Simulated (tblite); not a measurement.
Saddle-point search, with input and output: C$_{8}$H$_{13}$ (charge +1) (part 2 of 2)

C$_{8}$H$_{13}$, charge +1, SMILES C=C[C+]1C[C@@H](C)[C@@H]1C; GFN2-xTB saddle search (eigenvector following) and harmonic vibrations, gas phase (tblite 0.8.0). 

Geometry of the input (Å):
```
C  2.8688  -0.5320  -0.0975
C  1.9657  0.3762  0.2289
C  0.5996  0.3938  -0.3594
C  -0.2322  -0.8245  -0.7970
C  -1.4676  -0.2998  -0.0319
C  -1.9751  -1.1997  1.0781
C  -0.6301  0.8941  0.4427
C  -0.3400  1.8758  -0.5915
H  2.6728  -1.3061  -0.8204
H  3.8393  -0.5433  0.3646
H  2.1749  1.1488  0.9549
H  0.1633  -1.7322  -0.3460
H  -0.3380  -0.9785  -1.8678
H  -2.2973  -0.0078  -0.6776
H  -2.4031  -2.1048  0.6555
H  -2.7505  -0.6925  1.6465
H  -1.1720  -1.4774  1.7564
H  -0.5522  1.1566  1.4883
H  0.6922  1.1137  -1.2668
H  0.1751  2.7843  -0.3071
H  -0.9938  1.9554  -1.4530
```

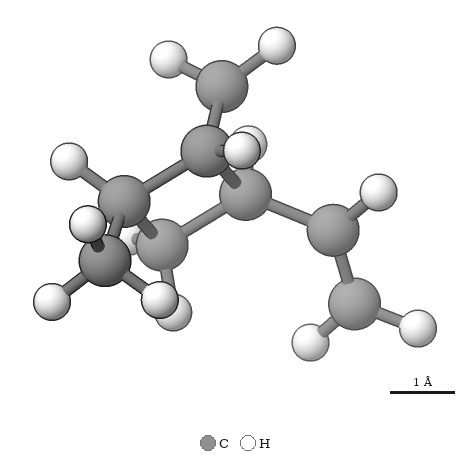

The geometry at step 9 of the log (ball-and-stick view, seen at a tilt).

Trajectory as extended XYZ, continued
```
21
Properties=species:S:1:pos:R:3:forces:R:3 step=7 energy=-631.90711
C     2.8077   -0.5887   -0.0006   -0.0130   0.0070   0.0000
C     1.9384    0.3822    0.2158    0.0120  -0.0080   0.0000
C     0.5910    0.4255   -0.4213    0.0010   0.0000   0.0000
C    -0.2549   -0.7870   -0.8577   -0.0010   0.0000   0.0000
C    -1.4661   -0.2953   -0.0366    0.0000   0.0000   0.0000
C    -1.8952   -1.2175    1.0882    0.0010   0.0000   0.0000
C    -0.6359    0.9069    0.4215    0.0000   0.0000   0.0000
C    -0.3573    1.8961   -0.5960    0.0000   0.0000   0.0000
H     2.6136   -1.4049   -0.6763   -0.0010   0.0070   0.0090
H     3.7557   -0.6028    0.5066   -0.0010  -0.0010   0.0010
H     2.1557    1.1940    0.8963    0.0000  -0.0070  -0.0080
H     0.1581   -1.7083   -0.4537    0.0000   0.0010  -0.0010
H    -0.4005   -0.9017   -1.9288    0.0000   0.0010   0.0000
H    -2.3312   -0.0159   -0.6390    0.0000   0.0000   0.0010
H    -2.3268   -2.1268    0.6797    0.0010   0.0000   0.0000
H    -2.6464   -0.7332    1.7064    0.0020  -0.0010   0.0000
H    -1.0493   -1.4868    1.7161    0.0000   0.0000  -0.0010
H    -0.5164    1.1464    1.4687    0.0000   0.0000   0.0000
H     0.7091    1.1367   -1.3222    0.0000   0.0000   0.0000
H     0.1605    2.8027   -0.3094    0.0000   0.0000   0.0000
H    -1.0099    1.9784   -1.4577    0.0000   0.0000   0.0000
21
Properties=species:S:1:pos:R:3:forces:R:3 step=8 energy=-631.90736
C     2.8008   -0.5956    0.0102   -0.0130   0.0080   0.0000
C     1.9382    0.3844    0.2115    0.0120  -0.0080   0.0000
C     0.5905    0.4280   -0.4247    0.0010   0.0000   0.0000
C    -0.2559   -0.7833   -0.8629   -0.0010   0.0000   0.0000
C    -1.4651   -0.2949   -0.0369    0.0000  -0.0010   0.0000
C    -1.8882   -1.2204    1.0876    0.0010   0.0000   0.0000
C    -0.6353    0.9074    0.4211    0.0000   0.0000   0.0000
C    -0.3588    1.8980   -0.5958    0.0000   0.0000   0.0000
H     2.6013   -1.4212   -0.6525    0.0000   0.0080   0.0090
H     3.7488   -0.6078    0.5171   -0.0010   0.0000   0.0000
H     2.1615    1.2053    0.8791    0.0000  -0.0080  -0.0080
H     0.1581   -1.7061   -0.4637    0.0000   0.0010  -0.0010
H    -0.4043   -0.8939   -1.9342    0.0000   0.0010   0.0010
H    -2.3330   -0.0158   -0.6355    0.0010   0.0000   0.0010
H    -2.3197   -2.1296    0.6788    0.0010   0.0000   0.0000
H    -2.6378   -0.7389    1.7098    0.0010  -0.0010   0.0000
H    -1.0393   -1.4894    1.7114    0.0000   0.0000  -0.0010
H    -0.5140    1.1459    1.4683    0.0000   0.0000   0.0000
H     0.7074    1.1422   -1.3238    0.0000   0.0000   0.0000
H     0.1579    2.8050   -0.3086    0.0000   0.0000   0.0000
H    -1.0131    1.9807   -1.4563    0.0000   0.0000   0.0000
21
Properties=species:S:1:pos:R:3:forces:R:3 step=9 energy=-631.90752
C     2.7937   -0.6024    0.0211   -0.0130   0.0080   0.0000
C     1.9379    0.3864    0.2073    0.0120  -0.0090   0.0000
C     0.5899    0.4305   -0.4282    0.0010   0.0000   0.0000
C    -0.2571   -0.7795   -0.8684   -0.0010   0.0000   0.0000
C    -1.4642   -0.2946   -0.0373    0.0000  -0.0010   0.0000
C    -1.8810   -1.2233    1.0870    0.0010   0.0010   0.0000
C    -0.6347    0.9079    0.4207    0.0000   0.0000   0.0000
C    -0.3603    1.8999   -0.5957    0.0000   0.0000   0.0000
H     2.5889   -1.4370   -0.6284    0.0000   0.0090   0.0080
H     3.7419   -0.6127    0.5279    0.0000   0.0000   0.0000
H     2.1672    1.2160    0.8620    0.0000  -0.0090  -0.0070
H     0.1580   -1.7039   -0.4741    0.0000   0.0010  -0.0010
H    -0.4083   -0.8859   -1.9396    0.0000   0.0000   0.0010
H    -2.3348   -0.0158   -0.6319    0.0010   0.0000   0.0010
H    -2.3124   -2.1324    0.6780    0.0000   0.0000   0.0000
H    -2.6289   -0.7446    1.7134    0.0010  -0.0010  -0.0010
H    -1.0290   -1.4920    1.7067   -0.0010   0.0000  -0.0010
H    -0.5118    1.1455    1.4679    0.0000   0.0000   0.0000
H     0.7059    1.1477   -1.3253    0.0000   0.0000   0.0000
H     0.1553    2.8073   -0.3079    0.0000   0.0000   0.0000
H    -1.0161    1.9829   -1.4550    0.0000   0.0000   0.0000
21
Properties=species:S:1:pos:R:3:forces:R:3 step=10 energy=-631.90760
C     2.7855   -0.6101    0.0339   -0.0130   0.0090  -0.0010
C     1.9376    0.3886    0.2024    0.0130  -0.0090   0.0000
C     0.5893    0.4333   -0.4322    0.0010   0.0000   0.0000
C    -0.2585   -0.7751   -0.8746   -0.0010  -0.0010   0.0000
C    -1.4632   -0.2942   -0.0377    0.0000  -0.0010   0.0000
C    -1.8726   -1.2266    1.0862    0.0000   0.0010   0.0000
C    -0.6339    0.9085    0.4201    0.0000   0.0000   0.0000
C    -0.3620    1.9019   -0.5957    0.0000   0.0000   0.0000
H     2.5744   -1.4548   -0.6003    0.0010   0.0100   0.0070
H     3.7338   -0.6181    0.5403    0.0000   0.0000  -0.0010
H     2.1740    1.2279    0.8420    0.0000  -0.0090  -0.0060
H     0.1576   -1.7015   -0.4862    0.0000   0.0010   0.0000
H    -0.4131   -0.8765   -1.9459    0.0000   0.0000   0.0010
H    -2.3370   -0.0158   -0.6277    0.0010   0.0000   0.0000
H    -2.3041   -2.1356    0.6770    0.0000   0.0000   0.0000
H    -2.6185   -0.7511    1.7175    0.0010   0.0000  -0.0010
H    -1.0170   -1.4950    1.7011   -0.0010   0.0000  -0.0010
H    -0.5091    1.1450    1.4674    0.0000   0.0000   0.0000
H     0.7040    1.1539   -1.3270    0.0000   0.0000   0.0000
H     0.1524    2.8099   -0.3071    0.0000   0.0000   0.0000
H    -1.0195    1.9854   -1.4535    0.0000   0.0000   0.0000
21
Properties=species:S:1:pos:R:3:forces:R:3 step=11 energy=-631.90762
C     2.7845   -0.6108    0.0360    0.0000   0.0000   0.0000
C     1.9384    0.3898    0.2001    0.0000   0.0000   0.0000
C     0.5894    0.4336   -0.4330    0.0000   0.0000   0.0000
C    -0.2584   -0.7749   -0.8751    0.0000   0.0000   0.0000
C    -1.4628   -0.2943   -0.0377    0.0000   0.0000   0.0000
C    -1.8726   -1.2273    1.0855    0.0000   0.0000   0.0000
C    -0.6333    0.9081    0.4207    0.0000   0.0000   0.0000
C    -0.3622    1.9022   -0.5946    0.0000   0.0000   0.0000
H     2.5714   -1.4583   -0.5932    0.0000   0.0000   0.0000
H     3.7335   -0.6174    0.5411    0.0000   0.0000   0.0000
H     2.1771    1.2317    0.8349    0.0000   0.0000   0.0000
H     0.1579   -1.7011   -0.4867    0.0000   0.0000   0.0000
H    -0.4133   -0.8763   -1.9463    0.0000   0.0000   0.0000
H    -2.3366   -0.0153   -0.6275    0.0000   0.0000   0.0000
H    -2.3042   -2.1360    0.6756    0.0000   0.0000   0.0000
H    -2.6185   -0.7522    1.7170    0.0000   0.0000   0.0000
H    -1.0172   -1.4963    1.7003    0.0000   0.0000   0.0000
H    -0.5077    1.1437    1.4680    0.0000   0.0000   0.0000
H     0.7028    1.1547   -1.3276    0.0000   0.0000   0.0000
H     0.1524    2.8099   -0.3058    0.0000   0.0000   0.0000
H    -1.0206    1.9864   -1.4518    0.0000   0.0000   0.0000
```

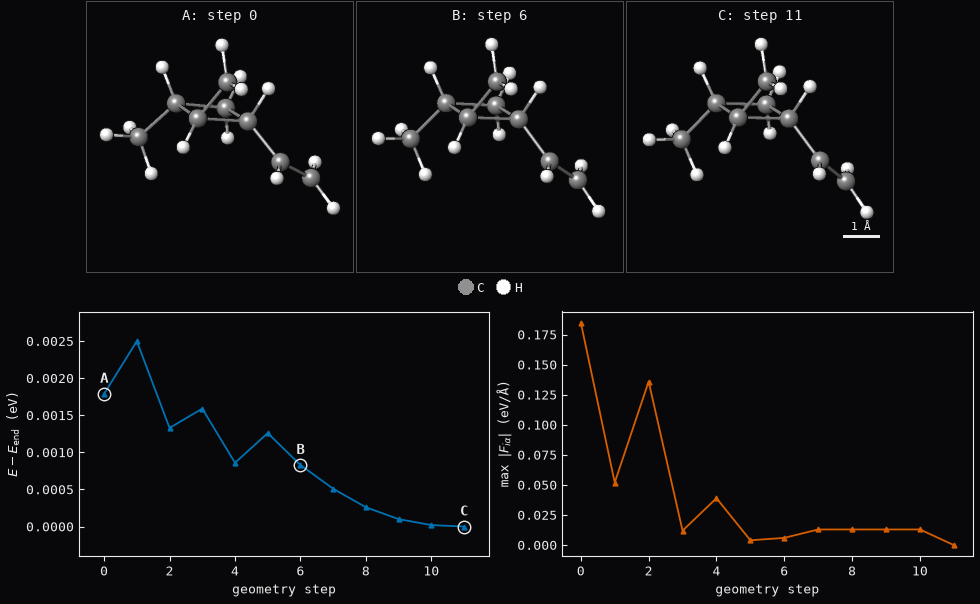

Frames of the saddle-point search (ball-and-stick view, seen at a tilt) above the curves, on which the letters mark them (steps are counted from 0).

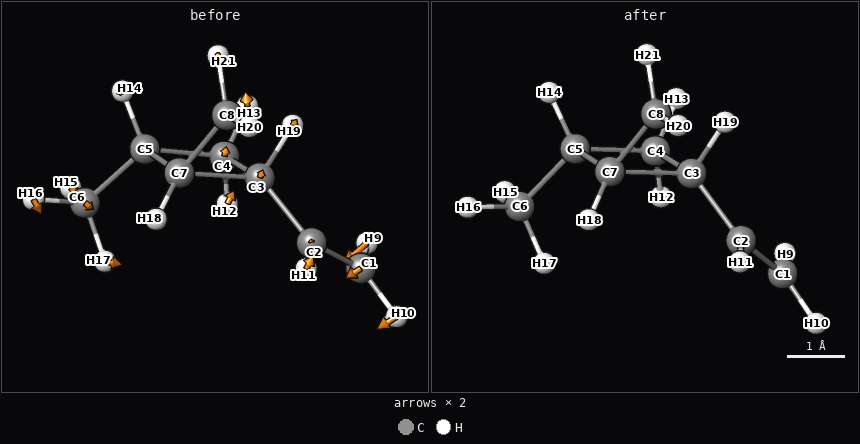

Before (left) and after (right) the saddle-point search, at one scale (ball-and-stick view, seen at a tilt). The orange arrows give the displacements, magnified 2 times. The atom that moves furthest after the best rigid fit is H9 (0.29 Å). By element the largest moves are H 0.29 Å, C 0.18 Å. Distances before and after: C3–C7 1.551 → 1.565 Å, C7–C8 1.455 → 1.447 Å, C3–H19 1.162 → 1.155 Å. Among the angles that change: C2–C3–C7 121.8° → 119.0°, C7–C3–H19 105.5° → 108.1°. After 11 geometry steps the energy has fallen by 0.002 eV. The largest force component goes from 0.18 to under 0.0001 eV/Å. (Atoms are counted from 1 in the order of the input.)

The tblite run behind this (21 atoms in its input) took 4.5 s of wall time on one thread of Arm Neoverse V2, with a peak memory of 0.2 GiB. The host was shared with other jobs.
